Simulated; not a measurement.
Run report: C, single-point calculation

The run: single-point calculation of C (4 atoms in the cell). Method and program: DFT, r2SCAN, all-electron PAW with datasets made for the crystal, scalar-relativistic, no spin polarisation.

It belongs to a series of runs on one base structure; here: crystal datasets.

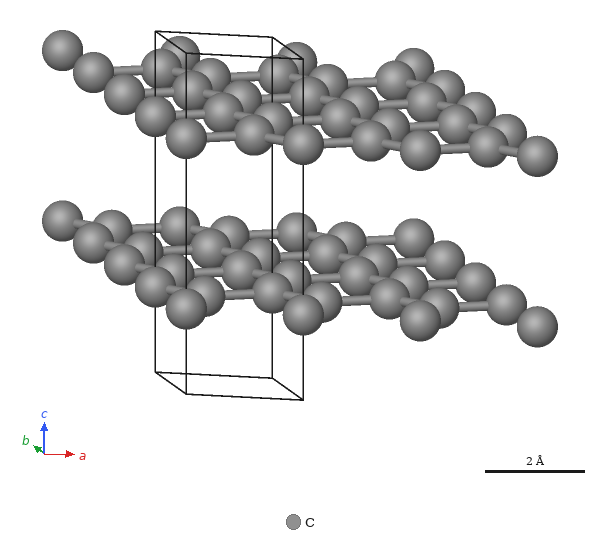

*The input geometry (ball-and-stick view of the cell of the calculation, repeated 3 × 4 × 1, seen slightly off an axis).*

Near neighbours in the crystal (not all of them lie inside the picture): C has 3 C at 1.42 Å.

Input file
```yaml
crystal:
  lattice:
    - [2.4559042426, 0.0, 0.0]
    - [-1.2279521213, 2.1268754634, 0.0]
    - [0.0, 0.0, 7.0293592622]
  atoms:
    - { symbol: C, position: [0.0, 0.0, 0.25] }
    - { symbol: C, position: [0.0, 0.0, 0.75] }
    - { symbol: C, position: [0.3333333333, 0.6666666667, 0.25] }
    - { symbol: C, position: [0.6666666667, 0.3333333333, 0.75] }
kpoints:
  mp_grid: { grid: [15, 15, 5] }
scf:
  occupations: { method: fermi_dirac, width: 0.05 }
hamiltonian:
  xc: r2scan
  pseudopotentials: { kind: all_electron, datasets: crystal }
output:
  forces: true
  stress: true
  eigenvalues: true
```

Machine: 4 threads of Arm Neoverse V2, 24 GiB of memory available, shared host.

Launch command:
```bash
dft run input.yaml --threads 4 --pin off --max-ram 10240MiB --backend cpu --events-out ev --progress --plain --runs-dir out
```

The program's output
```
hamiltonian.pseudopotentials.datasets: crystal makes datasets for this crystal and solves the spheres of its atoms anew in each pass: cutoff 600.0 eV, the density's 4200.0 eV; recipe ef6176e5341e.33.16, for an error of 0.50 meV an atom under PBE, 2.0 meV for the cell; an energy difference from a run of another recipe may be off by several times the error for the cell, under r2SCAN by more, where some 0.1 meV an atom stays at smaller errors; C in spheres of 0.704 Å, 4 of its electrons in bands
band count auto-derived: 14 (N_el = 16.0; filled up to band 8; 12 by the electrons, moments and atoms)
Engine: dft, aarch64-unknown-linux-gnu
Pseudopotentials: kind: all_electron
Pseudopotential: C, paw, valence charge 4, recommended cutoff 600 eV (normal), crystal/all_electron/r2scan/scalar/gaussian/C, Koelling and Harmon's equation, gaussian nucleus
Functional definition: r2SCAN
  parameter k0 = 0.174
  parameter k1 = 0.065
  parameter a1 = 4.9479
  exchange = r2scan_x(k0 = k0, k1 = k1, a1 = a1)
  correlation = r2scan_c
Crystal: 4 atoms, lattice volume = 36.717 Å³
Basis set: ecut = 600 eV, 1193 PW (Γ), exchange–correlation on 81×81×225 points (27 copies of the dense FFT grid, shifted against one another)
Bands: 14, of which v1, the nominal top of the filled ones, is band 8 counted from 1 (7 counted from 0)
Symmetry: 24 space group operations
Space group: P63/mmc (ITA 194), of the structure as read, at distance tolerance 3.3e-5 Å
k-points: 81 of 1125
Non-local potential: C, projectors of the file, l = 0: 1, l = 1: 1
PAW form: soft (Blöchl's): semilocal exchange-correlation on the pseudo side does not see the compensation charge
PAW one-centre angular grid: C, 302 points (default); XC on its mesh's 1853 points in the sphere
Initial density: superposition of atomic densities (neutral atoms: chi_scale 0, normalization atom)
Initial wavefunctions: pseudopotential atomic-orbital guess
Functional: x = r2scan, c = r2scan; τ floored in thin density (d = 2e-4 eV/Å³)
iter 1 solved again at ethr=2.96e-2 eV; its pass at ethr=1.00e-1 eV (dr2=4.73e0 eV) is discarded
SCF iter   1: F=—  HF=-4151.786490 eV  |F-HF|=—  |Δ(HF+E_count)|=         —  Δρ=1.27e-1  dr2=4.90e0  dr2_τ=1.48e0  ethr=2.96e-2  ⟨swp⟩=2.2  Hψ=6966  notcnv=0
preconditioner: auto → none  [metal: Δε(μ)=0.006 eV  Ē_g=18.965 eV  σ=0.050 eV  W_gap=0.03  n_scr=4 (ndim 8)  ℏωp=24.5 eV  f_vac=0.000  D(μ)=0.20/eV (n_scr^D=2)  sad-step TF]
SCF iter   2: F=—  HF=-4151.233730 eV  |F-HF|=—  |Δ(HF+E_count)|=   5.53e-1  Δρ=7.59e-2  dr2=2.06e0  dr2_τ=3.60e-3  ethr=2.96e-2  ⟨swp⟩=2.2  Hψ=2290  notcnv=0  defer=9
iter 3 solved again at ethr=1.03e-4 eV; its pass at ethr=1.29e-2 eV (dr2=1.65e-2 eV) is discarded
SCF iter   3: F=—  HF=-4150.467185 eV  |F-HF|=—  |Δ(HF+E_count)|=   7.67e-1  Δρ=9.71e-3  dr2=1.76e-2  dr2_τ=1.17e-2  ethr=1.03e-4  ⟨swp⟩=4.0  Hψ=6694  notcnv=1  defer=23
SCF iter   4: F=—  HF=-4150.469688 eV  |F-HF|=—  |Δ(HF+E_count)|=   2.50e-3  Δρ=1.86e-3  dr2=4.78e-4  dr2_τ=2.78e-5  ethr=1.03e-4  ⟨swp⟩=2.9  Hψ=2406  notcnv=0  defer=9
SCF iter   5: F=—  HF=-4150.472746 eV  |F-HF|=—  |Δ(HF+E_count)|=   3.06e-3  Δρ=2.88e-4  dr2=4.56e-6  dr2_τ=2.62e-5  ethr=2.99e-6  ⟨swp⟩=3.1  Hψ=3040  notcnv=0  defer=5
SCF iter   6: F=—  HF=-4150.472404 eV  |F-HF|=—  |Δ(HF+E_count)|=   3.42e-4  Δρ=8.51e-5  dr2=1.42e-6  dr2_τ=3.29e-7  ethr=2.85e-8  ⟨swp⟩=3.5  Hψ=2508  notcnv=0  defer=2
SCF iter   7: F=—  HF=-4150.472405 eV  |F-HF|=—  |Δ(HF+E_count)|=   1.07e-6  Δρ=4.22e-5  dr2=3.93e-7  dr2_τ=7.42e-8  ethr=8.85e-9  ⟨swp⟩=3.0  Hψ=2316  notcnv=0  defer=1
SCF iter   8: F=-4150.472405 eV  HF=-4150.472405 eV  |F-HF|=1.17e-8  |Δ(HF+E_count)|=   2.12e-7  Δρ=1.54e-5  dr2=5.75e-8  dr2_τ=8.67e-10  ethr=2.45e-9  ⟨swp⟩=2.0  Hψ=1792  notcnv=0
SCF 1 converged in 8 iterations: F = -4150.472400 eV  dr2 = 5.75e-8
  Residual-converged pass: ⟨swp⟩=4.3  Hψ=2917  notcnv=0  max |occ|·‖R‖ = 6.6e-6 eV (tolerance 6.7e-6 eV)  dr2=4.88e-8  dr2_τ=7.97e-10  dr2_onsite=2.04e-8  max |Δocc| = 8.0e-11
  greatest PAW one-centre occupation: 0.296 electrons in one spin orbital (limit 2), on the C atom at site 1 (counted from 0), in its partial waves of l = 0
```

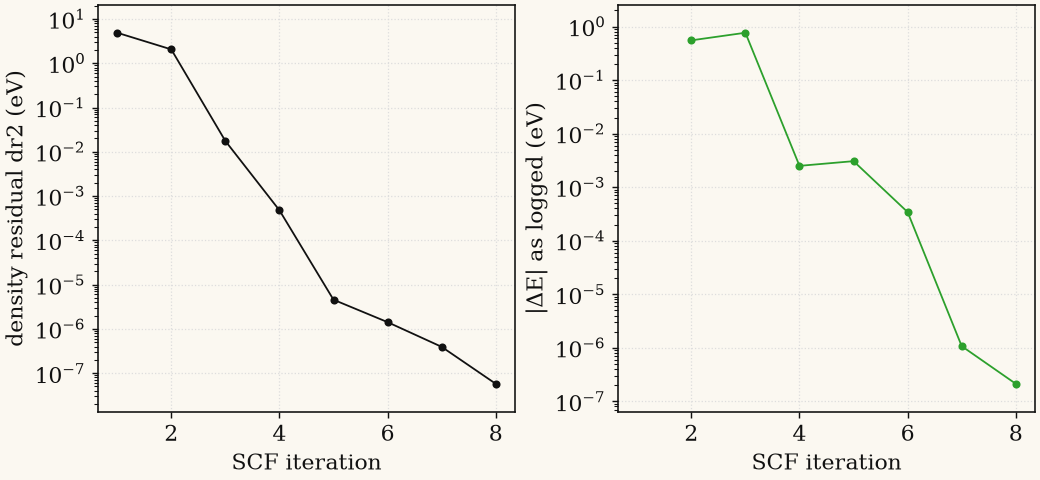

*Convergence of the self-consistent field: density residual dr2 and size of the energy change against the SCF iteration.*

The residual falls at every step.

```
SCF converged after 8 iterations
Free energy (F): -4150.472400 eV
Harris-Foulkes:  -4150.472400 eV  (|F-HF|=1.17e-8)
Internal energy: -4150.471062 eV  (E = F + TS)
E sigma→0 (E₀):  -4150.471731 eV
Entropy (-TS):   -0.001338 eV (-0.335 meV/atom)
Past the cutoff: the bands carry plane waves up to 2.50 times it, of which those up to 1.5 times it add -0.000305 eV an atom, each by itself; the spheres take 0.000193 eV an atom off the energy for waves past 2.50 times it
Past the cutoffs: a stress includes 0.0048 GPa for waves and charges beyond them, in addition to the slope of what the spheres take
In the spheres:  the bands' charges fall short by 3.0e-7 e at most (sound up to 1e-3)
Fermi energy:    6.700535 eV
--- Per-component energies (eV) ---
  E_band       = -48.888833
  E_kinetic    = 376.253391
  E_local      = -577.731036  (includes V_loc(G=0)·N_el)
  E_nonlocal   = 19.314660
  E_hartree    = 205.394210
  E_xc         = -184.928862
  E_vxc        = -266.257107  (∫ρ·V_xc dr)
  E_paw        = -3818.549150  (= ΣΔE_a)
  E_vpaw       = -288.251672  (= ΣTr[D̂ρ^β])
  E_vtau       = 16.669248  (kinetic-family band-sum trace: ∫τ·v_τ [+ j·A + Jᵃ·Aᵃ] dr)
  E_ewald      = -430.548258
  E_smearing   = -0.001338  (= −TS)
  E_closure    = 260.323983  (closes the sum)
  Σ components = -4150.472400   (vs F -4150.472400, Δ=-9.09e-13)
  The terms above E_closure are by the made datasets' own strengths, without shells solved beside the bands.
--- Forces (eV/Å), atoms counted from 1 ---
  atom   1  C      0.00000000    -0.00000000     0.00000000
  atom   2  C      0.00000000     0.00000000     0.00000000
  atom   3  C      0.00000000     0.00000000     0.00000000
  atom   4  C      0.00000000    -0.00000000     0.00000000
  max |Σ_I F_I| component: 1.85e-16 eV/Å
--- Stress (GPa, compression-positive) ---
       -0.314177      -0.000000       0.000000
       -0.000000      -0.314177       0.000000
        0.000000       0.000000       0.037012
  P = ⅓ Tr σ = -0.1971 GPa (-1.971 kbar)
--- Band table (eV; the first three rows and the last of 81) ---
  k-point 0: bands = ["-14.2344", "-14.0299", "-2.1614", "-0.5775", "3.4682", "3.4682", "3.4798", "3.4798", "10.7327", "15.4419", "15.4419", "15.4778"]
  k-point 1: bands = ["-14.2157", "-14.0503", "-2.0311", "-0.7566", "3.4693", "3.4693", "3.4787", "3.4787", "11.1666", "15.4452", "15.4452", "15.4743"]
  k-point 2: bands = ["-14.1658", "-14.1027", "-1.6734", "-1.1907", "3.4722", "3.4722", "3.4758", "3.4758", "12.3518", "14.0197", "15.4541", "15.4541"]
  k-point 80: bands = ["-6.8217", "-6.7988", "-6.7988", "-6.7821", "-4.4576", "-4.4576", "6.5432", "6.7082", "6.7082", "6.8741", "17.3465", "17.3465"]
```

Key numbers

```csv
quantity,value
outcome,converged
space group (tolerance 0.01 Å),P6₃/mmc (194)
electrons in bands (core shells apart),16
free energy,−4150.4724 eV
Fermi energy,6.701 eV
pressure,−0.20 GPa
largest force (length of the vector),under 0.001 eV/Å
wall time,6.1 s (CPU time 23 s)
peak memory,0.72 GiB
```
